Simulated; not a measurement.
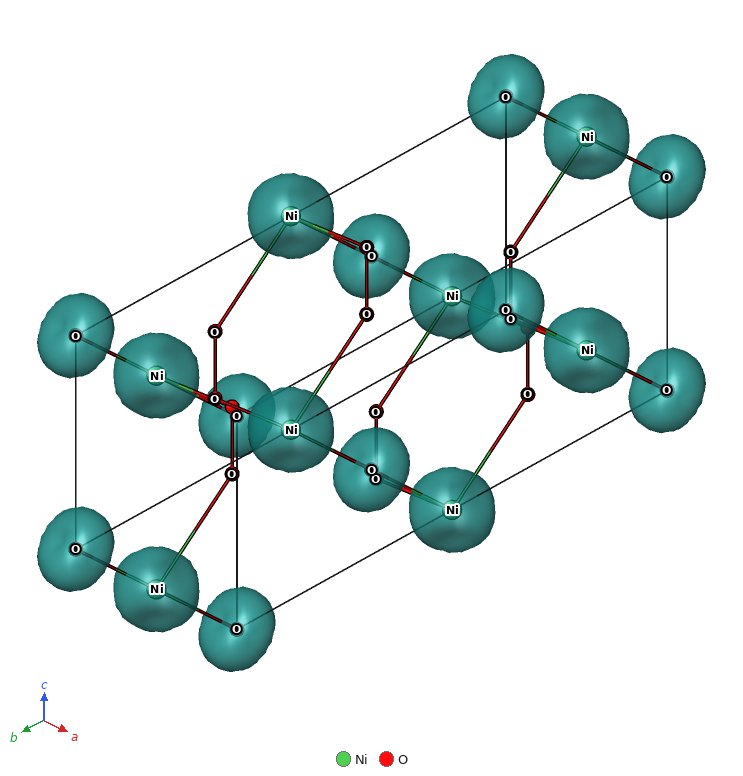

Figure 1: NiO$_{5}$. Isosurfaces of the spin density (up minus down) at +0.15 (teal) and −0.15 e/Å³ (pink), seen at an oblique angle. Sticks mark near contacts.

Space group Cmmm; a generated structure, not necessarily the stable one; spin-polarised.

Theory: DFT PBE, scalar-relativistic, plane waves, PAW.

Core electrons are frozen (PAW), and the valence fields are smoothed inside the atomic spheres.

**Where is the spin, and how is it ordered?**

The largest spin moments sit on Ni: +1.0 μB (×2); O: +0.4 μB (×2) in one cell of 12 atoms: parallel moments (a ferromagnetic arrangement) in this solution. The cell of the calculation (6 atoms) carries 1.6 μB of net spin moment. Only one sign reaches the isovalue.

Cost: the PBE cell relaxation behind this (6 atoms in its input) took 3.8 min of wall time on one thread of Intel Xeon 6975P-C (Granite Rapids), with a peak memory of 0.75 GiB. The host was shared with other jobs. The program was a development build.
